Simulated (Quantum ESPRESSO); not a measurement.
# Carriers in Si7Ge (alloy, x = 0.125, one random ordering in a cell of 16 atoms, cell built by hand)

Aim: where do the bands of Si7Ge (alloy, x = 0.125, one random ordering in a cell of 16 atoms, cell built by hand) have their extrema, how heavy are electrons and holes, and what Seebeck coefficient follows?

Calculated with Quantum ESPRESSO 7.5; DFT PBEsol, scalar-relativistic, plane waves, GBRV ultrasoft pseudopotentials.

The structure was built from a prototype and need not be the compound's stable phase.

## Step 1: Starting point

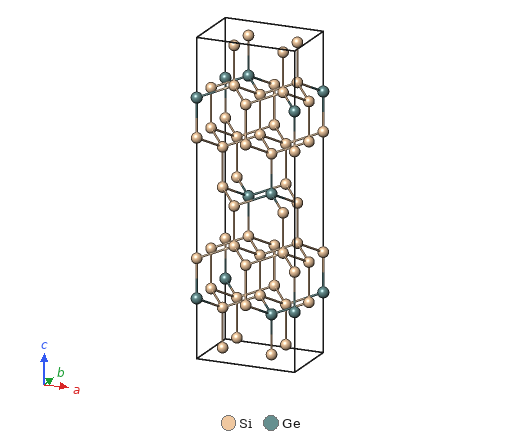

The starting structure, seen slightly off an axis (silicon light orange, germanium teal). This picture shows the conventional cell, with its axes. Some periodic images of atoms are drawn too.

## Step 2: A first look on a coarse mesh

A coarse mesh with broad smearing shows cheaply whether there is a gap and how far the cell is from rest. The later settings follow from it.

Contents of probe.in:

```
 &control
    calculation='scf',
    prefix='x',
    outdir='./tmp',
    pseudo_dir='./pseudo',
    tprnfor=.true.,
    tstress=.true.,
    verbosity='high',
 /
 &system
    ibrav=0,
    nat=16,
    ntyp=2,
    ecutwfc=45.0,
    ecutrho=270.0,
    occupations='smearing',
    smearing='gaussian',
    degauss=0.01,
 /
 &electrons
    conv_thr=1.0d-07,
    mixing_beta=0.7,
    electron_maxstep=100,
 /
ATOMIC_SPECIES
 Si     28.0850  Si.upf
 Ge     72.6300  Ge.upf
CELL_PARAMETERS angstrom
     3.860361000    2.228781000    6.303943000
    -3.860361000    2.228781000    6.303943000
     0.000000000   -4.457561000    6.303943000
ATOMIC_POSITIONS crystal
 Si     0.687500000   0.687500000   0.187500000
 Si     0.687500000   0.687500000   0.687500000
 Si     0.187500000   0.687500000   0.687500000
 Si     0.187500000   0.687500000   0.187500000
 Si     0.687500000   0.187500000   0.687500000
 Si     0.687500000   0.187500000   0.187500000
 Ge     0.187500000   0.187500000   0.187500000
 Si     0.187500000   0.187500000   0.687500000
 Ge     0.812500000   0.812500000   0.812500000
 Si     0.812500000   0.812500000   0.312500000
 Si     0.312500000   0.812500000   0.312500000
 Si     0.312500000   0.812500000   0.812500000
 Si     0.812500000   0.312500000   0.312500000
 Si     0.812500000   0.312500000   0.812500000
 Si     0.312500000   0.312500000   0.812500000
 Si     0.312500000   0.312500000   0.312500000
K_POINTS automatic
 4 4 4 0 0 0
```

On the command line:

```
> OMP_NUM_THREADS=1 mpirun -n 4 pw.x -nk 4 -in probe.in > probe.out
```

Output:

```text
[banners, grids, parts of the stress and lines that vanish by symmetry left out]
Program PWSCF v.7.5
     Message from routine setup:
     using ibrav=0 with symmetry is DISCOURAGED, use correct ibrav instead
[...]
kinetic-energy cutoff     =      45.0000  Ry
     charge density cutoff     =     270.0000  Ry
     scf convergence threshold =      1.0E-07
[...]
Exchange-correlation= SLA  PW   PSX  PSC
                           (   1   4  10   8   0   0   0)
[...]
12 Sym. Ops., with inversion, found
[...]
(     0          1          0      )
                  (     0          0          1      )
[...]
(  0.0000000  1.0000000 -0.0000000 )
                  ( -0.0000000  0.0000000  1.0000000 )
[...]
(    -1          0          0      )
                  (     0          0         -1      )
[...]
(  0.0000000 -1.0000000  0.0000000 )
                  ( -0.0000000 -0.0000000 -1.0000000 )
[...]
(     0          0          1      )
                  (     1          0          0      )
[...]
(  0.8660255 -0.5000000  0.0000001 )
                  ( -0.0000000 -0.0000000  1.0000000 )
[...]
(     1          0          0      )
                  (     0          1          0      )
[...]
(     0          0          1      )
                  (     0          1          0      )
[...]
(  0.8660255 -0.5000000  0.0000001 )
                  ( -0.0000000  0.0000000  1.0000000 )
[...]
(     0          1          0      )
                  (     1          0          0      )
[...]
( -0.8660255 -0.5000000  0.0000001 )
                  (  0.0000000 -0.0000000  1.0000000 )
[...]
number of k points=    13  Gaussian smearing, width (Ry)=  0.0100
[...]
End of self-consistent calculation
[...]
the Fermi energy is     6.6912 ev
!    total energy              =    -560.20977700 Ry
[...]
convergence has been achieved in   8 iterations
[...]
atom    1 type  1   force =     0.00000000   -0.01584788    0.00482375
     atom    2 type  1   force =     0.00000000    0.00000000   -0.01606113
     atom    3 type  1   force =     0.01372467    0.00792394    0.00482375
     atom    4 type  1   force =     0.00061144   -0.00035301    0.00051427
     atom    5 type  1   force =    -0.01372467    0.00792394    0.00482375
     atom    6 type  1   force =    -0.00061144   -0.00035301    0.00051427
     atom    7 type  2   force =    -0.00000000   -0.00000000    0.00018049
     atom    8 type  1   force =    -0.00000000    0.00070603    0.00051427
     atom    9 type  2   force =     0.00000000   -0.00000000   -0.00018049
     atom   10 type  1   force =     0.00000000   -0.00070603   -0.00051427
     atom   11 type  1   force =     0.01372467   -0.00792394   -0.00482375
     atom   12 type  1   force =     0.00061144    0.00035301   -0.00051427
     atom   13 type  1   force =    -0.01372467   -0.00792394   -0.00482375
     atom   14 type  1   force =    -0.00061144    0.00035301   -0.00051427
     atom   15 type  1   force =     0.00000000    0.01584788   -0.00482375
     atom   16 type  1   force =    -0.00000000    0.00000000    0.01606113
[...]
Total force =     0.046552     Total SCF correction =     0.000594
[...]
total   stress  (Ry/bohr**3)                   (kbar)     P=       -0.75
[...]
XML data file, charge density, pseudopotentials, collected wavefunctions

   JOB DONE.
```

The job ended after 61 s (4 MPI ranks of Arm Neoverse V2, shared host; peak memory 0.34 GiB).

Numbers from this step:

- free energy: -7622.0423 eV
- energy per atom: -476.3776 eV
- volume per atom: 20.34 Å³
- pressure: -0.075 GPa
- gap on the ground-state mesh: 0.4851 eV

Force by atom:

```
atom  x (eV/Å)  y (eV/Å)  z (eV/Å)   size
 Si1     0.000    -0.407     0.124  0.426
 Si2     0.000     0.000    -0.413  0.413
 Si3     0.353     0.204     0.124  0.426
 Si4     0.016    -0.009     0.013  0.022
 Si5    -0.353     0.204     0.124  0.426
 Si6    -0.016    -0.009     0.013  0.022
 Ge7     0.000     0.000     0.005  0.005
 Si8     0.000     0.018     0.013  0.022
 Ge9     0.000     0.000    -0.005  0.005
Si10     0.000    -0.018    -0.013  0.022
Si11     0.353    -0.204    -0.124  0.426
Si12     0.016     0.009    -0.013  0.022
Si13    -0.353    -0.204    -0.124  0.426
Si14    -0.016     0.009    -0.013  0.022
Si15     0.000     0.407    -0.124  0.426
Si16     0.000     0.000     0.413  0.413
```

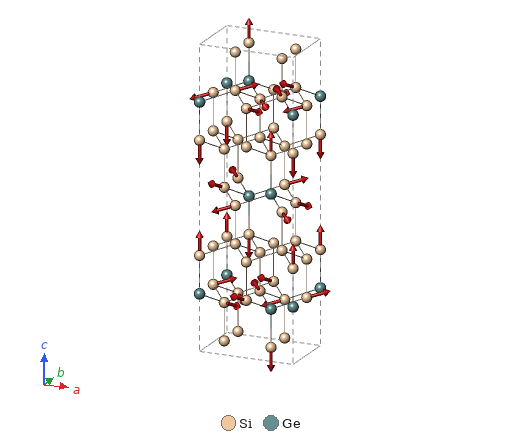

Force as arrows, the longest 0.426 eV/Å. Some periodic images of atoms are drawn too.

The cell starts near rest (-0.1 GPa), and the mesh shows a gap of 0.49 eV.

## Step 3: Relaxation

Gaps and masses hang on the geometry, which is therefore relaxed at this level first.

relax.in, as its differences from probe.in of step 2:

```diff
@@ -1,3 +1,3 @@
  &control
-    calculation='scf',
+    calculation='vc-relax',
     prefix='x',
@@ -7,3 +7,5 @@
     tstress=.true.,
-    verbosity='high',
+    forc_conv_thr=2.0d-05,
+    etot_conv_thr=1.0d-07,
+    nstep=40,
  /
@@ -15,10 +17,14 @@
     ecutrho=270.0,
-    occupations='smearing',
-    smearing='gaussian',
-    degauss=0.01,
+    occupations='fixed',
+    nbnd=44,
  /
  &electrons
-    conv_thr=1.0d-07,
+    conv_thr=1.0d-11,
     mixing_beta=0.7,
     electron_maxstep=100,
+ /
+ &ions
+ /
+ &cell
+    press_conv_thr=0.1,
  /
@@ -49,2 +55,2 @@
 K_POINTS automatic
- 4 4 4 0 0 0
+ 6 6 6 0 0 0
```

On the command line:

```
> OMP_NUM_THREADS=1 mpirun -n 4 pw.x -nk 4 -in relax.in > relax.out
```

Output:

```text
[banners, grids, parts of the stress and lines that vanish by symmetry left out]
[banner, memory and clock lines left out]
Program PWSCF v.7.5

[...]
kinetic-energy cutoff     =      45.0000  Ry
     charge density cutoff     =     270.0000  Ry
     scf convergence threshold =      1.0E-11
[...]
energy convergence thresh.=      1.0E-07
     force convergence thresh. =      2.0E-05
     press convergence thresh. =      1.0E-01
     Exchange-correlation= SLA  PW   PSX  PSC
                           (   1   4  10   8   0   0   0)
[...]
12 Sym. Ops., with inversion, found
[...]
number of k points=    32
[...]
End of self-consistent calculation
[...]
highest occupied, lowest unoccupied level (ev):     6.4545    6.9146
!    total energy              =    -560.21238714 Ry
[...]
convergence has been achieved in  12 iterations
[...]
atom    1 type  1   force =     0.00000000   -0.01584682    0.00482627
     atom    2 type  1   force =     0.00000000    0.00000000   -0.01605395
     atom    3 type  1   force =     0.01372375    0.00792341    0.00482627
     atom    4 type  1   force =     0.00063035   -0.00036393    0.00050849
     atom    5 type  1   force =    -0.01372375    0.00792341    0.00482627
     atom    6 type  1   force =    -0.00063035   -0.00036393    0.00050849
     atom    7 type  2   force =     0.00000000    0.00000000   -0.00001318
     atom    8 type  1   force =    -0.00000000    0.00072787    0.00050849
     atom    9 type  2   force =    -0.00000000   -0.00000000    0.00001318
     atom   10 type  1   force =    -0.00000000   -0.00072787   -0.00050849
     atom   11 type  1   force =     0.01372375   -0.00792341   -0.00482627
     atom   12 type  1   force =     0.00063035    0.00036393   -0.00050849
     atom   13 type  1   force =    -0.01372375   -0.00792341   -0.00482627
     atom   14 type  1   force =    -0.00063035    0.00036393   -0.00050849
[...]
Total force =     0.046548     Total SCF correction =     0.000002
[...]
total   stress  (Ry/bohr**3)                   (kbar)     P=       -0.94
[...]
number of bfgs steps    =   0
[...]
CELL_PARAMETERS (angstrom)
[...]
ATOMIC_POSITIONS (crystal)
Si               0.6870079626        0.6870079626        0.1888892103
Si               0.6870507900        0.6870507900        0.6870507899
Si               0.1888892104        0.6870079623        0.6870079626
Si               0.1875430310        0.6874566223        0.1875430310
[...]
New effective cutoffs (rho, wfc):  269.65   45.01
[...]
End of self-consistent calculation
[...]
highest occupied, lowest unoccupied level (ev):     6.4576    6.9128
!    total energy              =    -560.21418148 Ry
[...]
convergence has been achieved in   9 iterations
[...]
Total force =     0.030358     Total SCF correction =     0.000006
[...]
total   stress  (Ry/bohr**3)                   (kbar)     P=       -0.63
[...]
number of bfgs steps    =   1
[...]
CELL_PARAMETERS (angstrom)
[...]
ATOMIC_POSITIONS (crystal)
[...]
New effective cutoffs (rho, wfc):  269.78   45.03
[...]
End of self-consistent calculation
[...]
highest occupied, lowest unoccupied level (ev):     6.4632    6.8784
!    total energy              =    -560.21547157 Ry
[...]
convergence has been achieved in  10 iterations
[...]
Total force =     0.006619     Total SCF correction =     0.000004
[...]
total   stress  (Ry/bohr**3)                   (kbar)     P=        0.03
[...]
number of bfgs steps    =   2
[...]
CELL_PARAMETERS (angstrom)
[...]
ATOMIC_POSITIONS (crystal)
[...]
New effective cutoffs (rho, wfc):  269.81   45.03
[...]
End of self-consistent calculation
[...]
highest occupied, lowest unoccupied level (ev):     6.4640    6.8680
!    total energy              =    -560.21553630 Ry
[...]
convergence has been achieved in   9 iterations
[...]
Total force =     0.001358     Total SCF correction =     0.000002
[...]
total   stress  (Ry/bohr**3)                   (kbar)     P=        0.14
[...]
number of bfgs steps    =   3
[...]
CELL_PARAMETERS (angstrom)
[...]
ATOMIC_POSITIONS (crystal)
[...]
New effective cutoffs (rho, wfc):  269.80   45.03
[...]
highest occupied, lowest unoccupied level (ev):     6.4635    6.8674
!    total energy              =    -560.21553807 Ry
[...]
convergence has been achieved in   7 iterations
[...]
Total force =     0.000942     Total SCF correction =     0.000002
[...]
total   stress  (Ry/bohr**3)                   (kbar)     P=        0.08
[...]
number of bfgs steps    =   4
[...]
CELL_PARAMETERS (angstrom)
[...]
ATOMIC_POSITIONS (crystal)
[...]
New effective cutoffs (rho, wfc):  269.79   45.03
[...]
highest occupied, lowest unoccupied level (ev):     6.4629    6.8672
!    total energy              =    -560.21553936 Ry
[...]
convergence has been achieved in   8 iterations
[...]
Total force =     0.000381     Total SCF correction =     0.000001
[...]
total   stress  (Ry/bohr**3)                   (kbar)     P=        0.00
[...]
number of bfgs steps    =   5
[...]
CELL_PARAMETERS (angstrom)
[...]
ATOMIC_POSITIONS (crystal)
[...]
New effective cutoffs (rho, wfc):  269.78   45.03
[...]
highest occupied, lowest unoccupied level (ev):     6.4628    6.8674
!    total energy              =    -560.21553960 Ry
[...]
convergence has been achieved in   8 iterations
[...]
Total force =     0.000048     Total SCF correction =     0.000001
[...]
total   stress  (Ry/bohr**3)                   (kbar)     P=       -0.03
[...]
number of bfgs steps    =   6
[...]
small trust_radius: resetting bfgs history
[...]
CELL_PARAMETERS (angstrom)
[...]
ATOMIC_POSITIONS (crystal)
[...]
New effective cutoffs (rho, wfc):  269.78   45.03
[...]
End of self-consistent calculation
[...]
highest occupied, lowest unoccupied level (ev):     6.4629    6.8675
!    total energy              =    -560.21553960 Ry
[...]
convergence has been achieved in   5 iterations
[...]
Total force =     0.000032     Total SCF correction =     0.000000
[...]
total   stress  (Ry/bohr**3)                   (kbar)     P=       -0.01
[...]
bfgs converged in   8 scf cycles and   7 bfgs steps
[...]
End of BFGS Geometry Optimization
     Final enthalpy           =    -560.2155396023 Ry
     File ./tmp/x.bfgs deleted, as requested
[...]
CELL_PARAMETERS (angstrom)
[...]
ATOMIC_POSITIONS (crystal)
[...]
Si               0.3138370765        0.3138370765        0.8084615167
Si               0.3138540899        0.3138540899        0.3138540902
[...]
Final scf calculation at the relaxed structure.
[...]
kinetic-energy cutoff     =      45.0000  Ry
     charge density cutoff     =     270.0000  Ry
     scf convergence threshold =      1.0E-13
[...]
press convergence thresh. =      1.0E-01
     Exchange-correlation= SLA  PW   PSX  PSC
                           (   1   4  10   8   0   0   0)
[...]
12 Sym. Ops., with inversion, found
[...]
number of k points=    32
[...]
c_bands:  2 eigenvalues not converged
     c_bands:  2 eigenvalues not converged
     c_bands:  2 eigenvalues not converged
     c_bands:  1 eigenvalues not converged
     c_bands:  1 eigenvalues not converged
     c_bands:  1 eigenvalues not converged
     c_bands:  2 eigenvalues not converged
[...]
c_bands:  1 eigenvalues not converged
[...]
End of self-consistent calculation
[...]
highest occupied, lowest unoccupied level (ev):     6.4629    6.8675
!    total energy              =    -560.21553556 Ry
[...]
convergence has been achieved in  15 iterations
[...]
atom    9 type  2   force =     0.00000000    0.00000000   -0.00000582
     atom   10 type  1   force =     0.00000000   -0.00000271    0.00000997
     atom   11 type  1   force =    -0.00000024    0.00000014    0.00000120
     atom   12 type  1   force =     0.00000234    0.00000135    0.00000997
     atom   13 type  1   force =     0.00000024    0.00000014    0.00000120
     atom   14 type  1   force =    -0.00000234    0.00000135    0.00000997
     atom   15 type  1   force =     0.00000000   -0.00000027    0.00000120
     atom   16 type  1   force =    -0.00000000    0.00000000   -0.00001190
     Total force =     0.000032     Total SCF correction =     0.000000
[...]
total   stress  (Ry/bohr**3)                   (kbar)     P=       -0.01
[...]
XML data file, charge density, pseudopotentials, collected wavefunctions
```

The job ended after 16 min (4 MPI ranks; peak memory 0.43 GiB).

Step by step:

```
step  energy less that of the first step (eV)  largest force (eV/Å)  volume (Å³)
   1                                   0.0000                0.4259       325.43
   2                                  -0.0244                0.2768       325.27
   3                                  -0.0420                0.0641       325.03
   4                                  -0.0428                0.0098       325.00
   5                                  -0.0429                0.0068       325.03
   6                                  -0.0429                0.0028       325.05
   7                                  -0.0429                0.0004       325.06
   8                                  -0.0429                0.0003       325.06
   9                                  -0.0428                0.0003       325.06
```

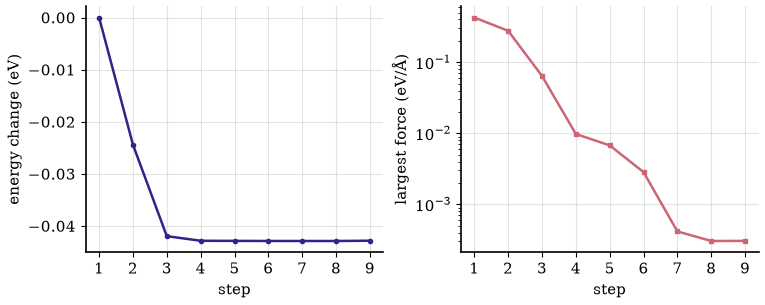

Energy and largest force along the relaxation.

```
conventional cell, symmetrised  before   after  change
                         a (Å)   7.721   7.718  -0.0 %
                         b (Å)   7.721   7.718  -0.0 %
                         c (Å)  18.912  18.904  -0.0 %
              volume (Å³/atom)   20.34   20.32  -0.1 %
```

The atoms that moved most (Å, as changes of fractional coordinates times the final cell):

```
atom      dx      dy      dz  length
 Si2   0.000   0.000  -0.026   0.026
Si16   0.000   0.000   0.026   0.026
 Si1   0.000  -0.024   0.009   0.025
Si15   0.000   0.024  -0.009   0.025
 Si3   0.021   0.012   0.009   0.025
 Si5  -0.021   0.012   0.009   0.025
Si13  -0.021  -0.012  -0.009   0.025
Si11   0.021  -0.012  -0.009   0.025
```

Final coordinates:

```cif
data_structure
_symmetry_space_group_name_H-M 'P 1'
_symmetry_Int_Tables_number 1
_cell_length_a 7.7177
_cell_length_b 7.7177
_cell_length_c 7.7177
_cell_angle_alpha 60.002
_cell_angle_beta 60.002
_cell_angle_gamma 60.002
_cell_volume 325.06
loop_
_atom_site_label
_atom_site_type_symbol
_atom_site_fract_x
_atom_site_fract_y
_atom_site_fract_z
_atom_site_occupancy
Si1 Si 0.68616 0.68616 0.19154 1
Si2 Si 0.68615 0.68615 0.68615 1
Si3 Si 0.19154 0.68616 0.68616 1
Si4 Si 0.18755 0.68733 0.18755 1
Si5 Si 0.68616 0.19154 0.68616 1
Si6 Si 0.68733 0.18755 0.18755 1
Ge7 Ge 0.18755 0.18755 0.18755 1
Si8 Si 0.18755 0.18755 0.68733 1
Ge9 Ge 0.81245 0.81245 0.81245 1
Si10 Si 0.81245 0.81245 0.31267 1
Si11 Si 0.31384 0.80846 0.31384 1
Si12 Si 0.31267 0.81245 0.81245 1
Si13 Si 0.80846 0.31384 0.31384 1
Si14 Si 0.81245 0.31267 0.81245 1
Si15 Si 0.31384 0.31384 0.80846 1
Si16 Si 0.31385 0.31385 0.31385 1
```

This step gave:

```
free energy                  : -7622.1207 eV
energy per atom              : -476.3825 eV
volume per atom              : 20.32 Å³
pressure                     : -0.001333 GPa
gap on the ground-state mesh : 0.4046 eV
```

The relaxation ends with a largest force of 3.1e-4 eV/Å.

(Continued in part 2 of 7.)

[Launcher and loader lines and one remark on files are left out of these logs.]

[Logs are printed without paths, hosts, clocks, repeated set-up lines and the standing remarks that a program may print on its own settings, such as how far it seeks lower states.]

[Hosts, paths, dates, database ids (printed as entryN), source tags and the programs' standing remarks are cut or masked in the printed files.]
